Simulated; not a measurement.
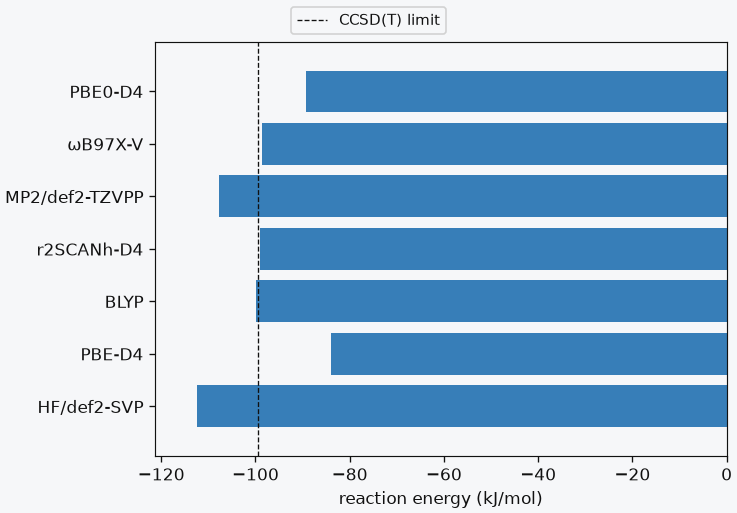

Electronic reaction energy of Si₂NH₆Cl (N[SiH2][SiH2]Cl) + HCl (Cl) → SiH₂Cl₂ (Cl[SiH2]Cl) + SiNH₅ (N[SiH3]) (SMILES in brackets) at several levels (functionals in def2-TZVPP unless a basis is named), isolated molecules at PBE0-D4 triple-zeta geometries, minima by their frequencies, no zero-point or thermal terms. The line is frozen-core CCSD(T) at the basis limit (MP2 extrapolated from triple and quadruple zeta, plus CCSD(T) less MP2 in a smaller set). No dispersion term is added to BLYP. The distance of MP2/def2-TZVPP and HF/def2-SVP to the limit includes basis error.

Which level comes closest to the line (CCSD(T) limit), and which misses most?

Closest BLYP (−99.8 kJ/mol), against −99.5 kJ/mol; farthest PBE-D4 (−84.1 kJ/mol).

What range do the values span, the line included?

From −112.3 kJ/mol (HF/def2-SVP) to −84.1 kJ/mol (PBE-D4).

Note: one conformer of each flexible molecule.
